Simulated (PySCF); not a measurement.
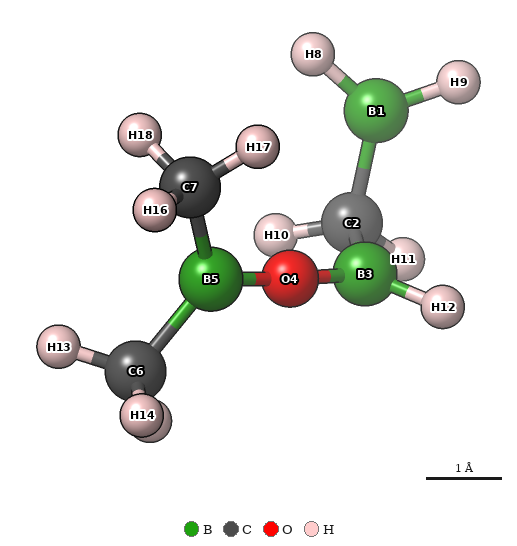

Figure 1. The input geometry (ball-and-stick view, seen at a tilt; atoms are numbered from 1 in the order of the input).

## Run report: C3H11B3O, excited-state calculation

The run: excited-state calculation of C3H11B3O, SMILES BCBOB(C)C. Method and program: TDDFT PBE0/def2-SVPD, vertical, gas phase, core orbitals frozen in the response (PySCF 2.14.0).

The geometry comes from this level: GFN2-xTB. It belongs to a series of runs on one base structure; here: constitutional isomer.

The input
```
{"job": {"kind": "uv", "xc": "PBE0", "basis": "def2-SVPD", "nstates": 8, "ntriplets": 3}, "charge": 0, "multiplicity": 1}
B      2.466722     1.619440    -0.421625
C      2.394475     0.116237    -0.023606
B      1.154736    -0.000898     1.001480
O     -0.043819    -0.229213     0.556419
B     -1.215906    -0.447350     0.017753
C     -1.734415    -1.945619    -0.194044
C     -2.126231     0.790201    -0.426249
H      1.872372     2.015514    -1.350148
H      3.079793     2.374275     0.230761
H      2.194540    -0.532185    -0.875517
H      3.292431    -0.228572     0.484948
H      1.323133     0.125470     2.163792
H     -2.145099    -2.088385    -1.190577
H     -2.535662    -2.171680     0.507148
H     -0.950344    -2.683070    -0.041602
H     -3.187131     0.596626    -0.294616
H     -1.875645     1.699187     0.115059
H     -1.972710     0.996339    -1.484363
```

The first line tells a small driver script what to run in PySCF; the rest is the geometry in Å.

Launched with:
```bash
OMP_NUM_THREADS=1 python <driver script> task.json out
```

Output
```
coarse grid: 14424 points
cycle   1  E = -270.1124655938  dE =  5.065e-01  |g| = 7.031e-01  |ddm| = 7.079e+00
cycle   2  E = -270.0220417190  dE =  9.042e-02  |g| = 9.845e-01  |ddm| = 2.008e+00
cycle   3  E = -270.2188973945  dE = -1.969e-01  |g| = 1.453e-01  |ddm| = 1.098e+00
cycle   4  E = -270.2232528514  dE = -4.355e-03  |g| = 2.862e-02  |ddm| = 1.864e-01
cycle   5  E = -270.2234519384  dE = -1.991e-04  |g| = 5.295e-03  |ddm| = 5.948e-02
cycle   6  E = -270.2234599425  dE = -8.004e-06  |g| = 1.393e-03  |ddm| = 1.427e-02
final grid: 137552 points
cycle   7  E = -270.2710385013  dE = -4.852e-05  |g| = 1.124e-02  |ddm| = 1.345e-01
cycle   8  E = -270.2710142709  dE =  2.423e-05  |g| = 1.600e-02  |ddm| = 3.332e-02
cycle   9  E = -270.2710671894  dE = -5.292e-05  |g| = 1.714e-03  |ddm| = 1.743e-02
cycle  10  E = -270.2710678726  dE = -6.831e-07  |g| = 2.157e-04  |ddm| = 2.544e-03
cycle  11  E = -270.2710678809  dE = -8.276e-09  |g| = 6.731e-05  |ddm| = 5.923e-04
cycle  12  E = -270.2710678821  dE = -1.276e-09  |g| = 1.555e-05  |ddm| = 1.634e-04
cycle  13  E = -270.2710678822  dE = -5.627e-11  |g| = 3.635e-06  |ddm| = 3.305e-05
```

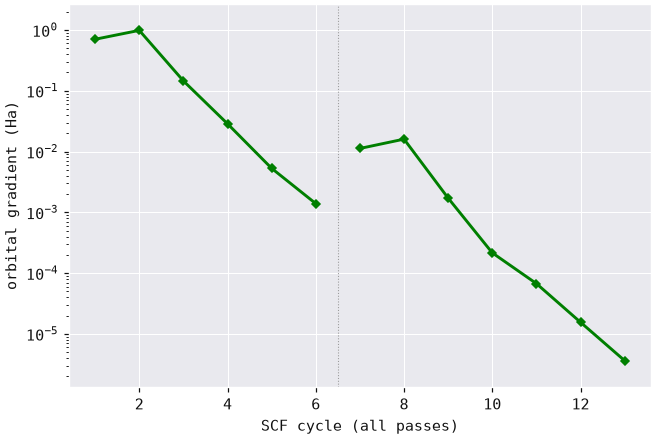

Figure 2. Convergence of the self-consistent field: orbital gradient against the SCF cycle. The dotted line marks the change from a coarse to the final integration grid. The first 6 cycles use a coarse grid, the final grid takes over at cycle 7, and the field converges after 13 cycles in all.

```
converged SCF energy = -270.2710678822

Static polarisability (au): isotropic 84.510, principal 69.907 81.352 102.272

Singlet excitations
state   eV       nm        f      main configurations
  1   5.3570    231.4   0.05408   H->L 0.52, H-1->L 0.42
  2   5.6707    218.6   0.00488   H-2->L 0.82, H-1->L 0.09
  3   5.8559    211.7   0.03840   H-1->L 0.46, H->L 0.32, H-2->L 0.16
  4   6.4763    191.4   0.01058   H-3->L 0.81
  5   6.7515    183.6   0.00893   H->L+1 0.65, H-1->L+1 0.19
  6   7.1535    173.3   0.02969   H-1->L+2 0.23, H->L+2 0.20, H-1->L+1 0.16
  7   7.5003    165.3   0.05015   H->L+2 0.65, H-1->L+2 0.20, H->L+3 0.13
  8   7.6195    162.7   0.14686   H-1->L+1 0.45, H-1->L+2 0.27, H->L+1 0.18

Triplet excitations (Tamm-Dancoff, eV): 4.6709 5.0245 5.4753
```

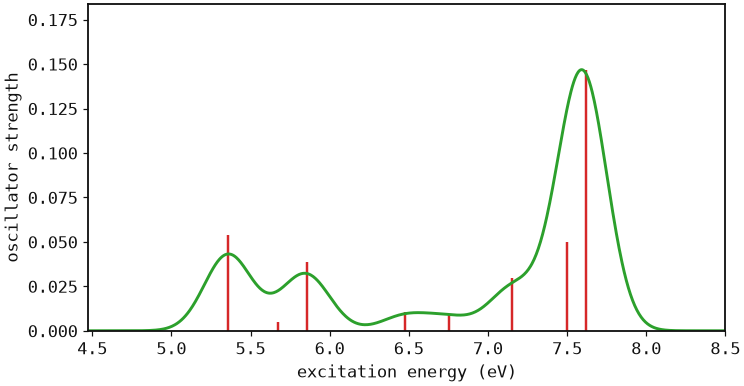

Figure 3. Computed excitations as sticks (degenerate states added up, dark ones marked on the axis), with a Gaussian envelope of 0.35 eV full width at half maximum, scaled to the tallest. Of the 8 states the lowest lies at 5.36 eV (f = 0.054); the strongest line is at 7.62 eV, or 163 nm (f = 0.147).

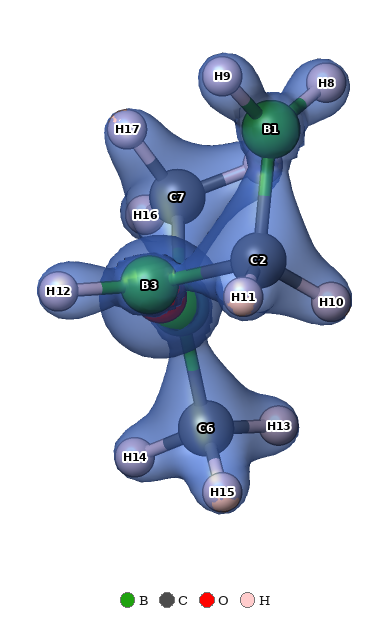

Figure 4. Isosurface of the electron density at 1 e/Å³ (blue), seen at an oblique angle. At this value the surface is in one piece. On the grid the lowest density along these lines, outside the cores, is 1.7 e/Å³ (B–O, 1.30 Å), 1.2 e/Å³ (C–B, 1.56 Å), 1.8 e/Å³ (C–H, 1.09 Å) and 1.2 e/Å³ (C–B, 1.60 Å).

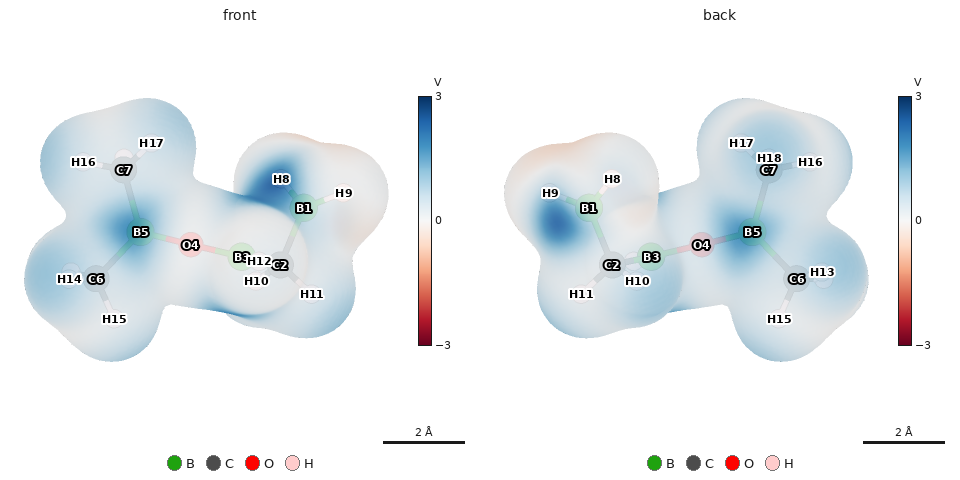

Figure 5. The electrostatic potential painted on the density surface at 0.004 e/bohr³, seen face on and from behind; red is negative and blue positive. Its dipole moment is 1.00 D.

Summary

- outcome: converged
- total energy: −270.271068 hartree
- HOMO: −8.25 eV
- LUMO: −1.57 eV
- dipole moment: 1.00 D
- mean polarisability: 84.51 a.u.
- lowest singlet excitation: 5.36 eV
- hardware: 1 CPU thread, shared host
- wall time: 90 s
- peak memory: 0.87 GiB

Hardware: one thread of Arm Neoverse N1. The machine was shared with other jobs.
